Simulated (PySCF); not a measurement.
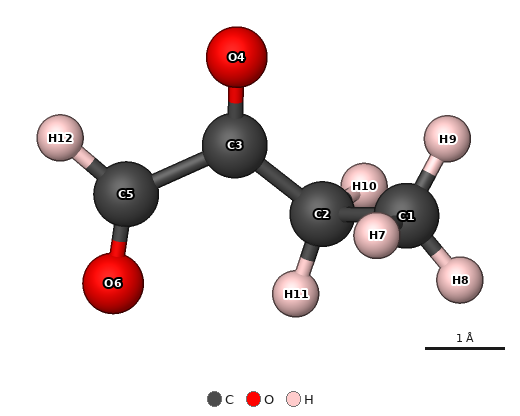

Figure 1. The structure as given in the input (ball-and-stick view, seen at a tilt; atoms are numbered from 1 in the order of the input).

# C4H6O2: excited-state calculation

The run: excited-state calculation of C4H6O2. Method and program: TDDFT PBE0/def2-SVPD, vertical, gas phase, core orbitals frozen in the response (PySCF 2.14.0).

The geometry comes from this level: GFN2-xTB, MD frame at 250 fs, 200 K. It belongs to a series of runs on one base structure; here: MD frame at 250 fs, 200 K.

The input
```
{"job": {"kind": "uv", "xc": "PBE0", "basis": "def2-SVPD", "nstates": 5, "ntriplets": 0}, "charge": 0, "multiplicity": 1}
C      1.181200    -0.497100     0.004900
C      0.021000     0.511100    -0.210300
C     -0.900900     0.512900     0.905100
O     -0.653700     0.526400     2.090300
C     -2.370700     0.431600     0.511500
O     -2.741700     0.278100    -0.604300
H      0.880700    -1.536700     0.230300
H      1.701200    -0.630200    -0.925000
H      1.837500    -0.056900     0.776800
H      0.500100     1.499300    -0.333100
H     -0.497300     0.361800    -1.170800
H     -3.063000     0.513900     1.381000
```

The first line tells a small driver script what to run in PySCF; the rest is the geometry in Å.

Launched with:
```bash
OMP_NUM_THREADS=1 python <driver script> task.json out
```

Log
```
coarse grid: 10240 points
cycle   1  E = -305.6511523924  dE =  8.822e-01  |g| = 9.645e-01  |ddm| = 4.540e+00
cycle   2  E = -304.9984954342  dE =  6.527e-01  |g| = 2.088e+00  |ddm| = 3.217e+00
cycle   3  E = -305.8394373320  dE = -8.409e-01  |g| = 1.104e-01  |ddm| = 2.343e+00
cycle   4  E = -305.8413183992  dE = -1.881e-03  |g| = 7.637e-02  |ddm| = 2.265e-01
cycle   5  E = -305.8425089165  dE = -1.191e-03  |g| = 2.878e-02  |ddm| = 1.068e-01
cycle   6  E = -305.8426628925  dE = -1.540e-04  |g| = 7.517e-03  |ddm| = 3.693e-02
cycle   7  E = -305.8426739528  dE = -1.106e-05  |g| = 1.779e-03  |ddm| = 1.057e-02
cycle   8  E = -305.8426745843  dE = -6.315e-07  |g| = 4.469e-04  |ddm| = 3.129e-03
final grid: 99480 points
cycle   9  E = -305.8984460113  dE = -2.548e-06  |g| = 1.332e-02  |ddm| = 9.256e-02
cycle  10  E = -305.8983411422  dE =  1.049e-04  |g| = 2.686e-02  |ddm| = 3.764e-02
cycle  11  E = -305.8984807184  dE = -1.396e-04  |g| = 1.723e-03  |ddm| = 2.517e-02
cycle  12  E = -305.8984813993  dE = -6.808e-07  |g| = 2.225e-04  |ddm| = 2.090e-03
cycle  13  E = -305.8984814025  dE = -3.203e-09  |g| = 1.919e-04  |ddm| = 4.553e-04
cycle  14  E = -305.8984814097  dE = -7.263e-09  |g| = 2.158e-05  |ddm| = 2.442e-04
cycle  15  E = -305.8984814098  dE = -1.057e-10  |g| = 5.680e-06  |ddm| = 4.833e-05
```

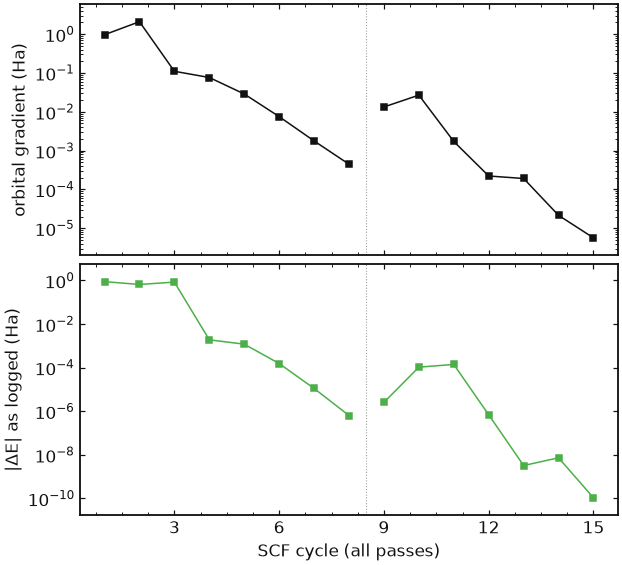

Figure 2. Convergence of the self-consistent field: orbital gradient and size of the energy change against the SCF cycle. The dotted line marks the change from a coarse to the final integration grid. The first 8 cycles use a coarse grid, the final grid takes over at cycle 9, and the field converges after 15 cycles in all.

```
converged SCF energy = -305.8984814098

Static polarisability (au): isotropic 53.920, principal 42.253 59.298 60.209

Singlet excitations
state   eV       nm        f      main configurations
  1   2.6405    469.5   0.00022   H->L 0.99
  2   4.4494    278.7   0.00007   H-1->L 0.91
  3   6.0355    205.4   0.00361   H-2->L 0.65, H->L+1 0.21
  4   6.1338    202.1   0.00118   H->L+1 0.58, H-2->L 0.24, H->L+2 0.09
  5   6.6963    185.2   0.00829   H-4->L 0.67, H-3->L 0.28
```

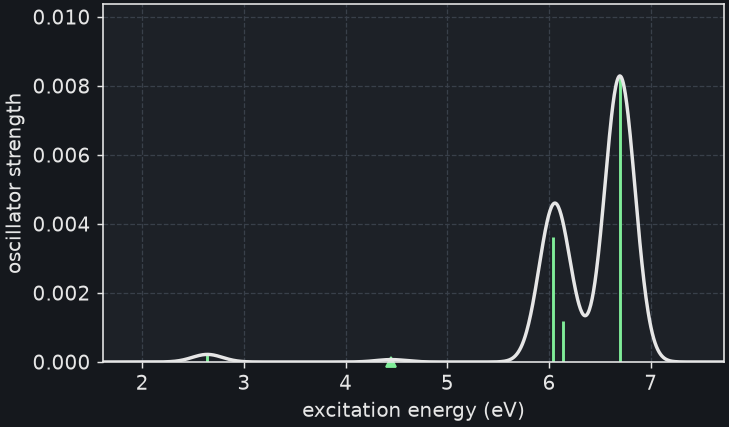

Figure 3. Computed excitations as sticks (degenerate states added up, dark ones marked on the axis), with a Gaussian envelope of 0.35 eV full width at half maximum, scaled to the tallest. Of the 5 states the lowest lies at 2.64 eV (f = 0.000); the strongest line is at 6.70 eV, or 185 nm (f = 0.008).

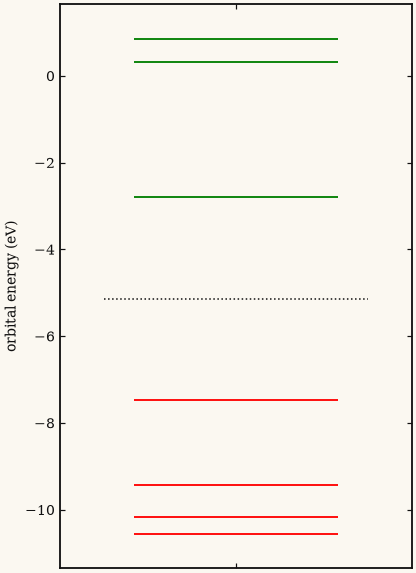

Figure 4. Orbital energies near the frontier; the dotted line parts filled from empty levels, and levels within 0.02 eV of each other stand side by side. Highest filled −7.48 eV, lowest empty −2.79 eV, 4.69 eV apart.

Summary

```json
{"quantity": "outcome", "value": "converged"}
{"quantity": "total energy", "value": "−305.898481 hartree"}
{"quantity": "HOMO", "value": "−7.48 eV"}
{"quantity": "LUMO", "value": "−2.79 eV"}
{"quantity": "dipole moment", "value": "1.43 D"}
{"quantity": "mean polarisability", "value": "53.92 a.u."}
{"quantity": "lowest excitation", "value": "2.64 eV"}
{"quantity": "hardware", "value": "1 CPU thread, shared host"}
{"quantity": "wall time", "value": "35 s"}
{"quantity": "peak memory", "value": "0.73 GiB"}
```

Hardware used: one thread of AMD EPYC. The machine was shared with other jobs.
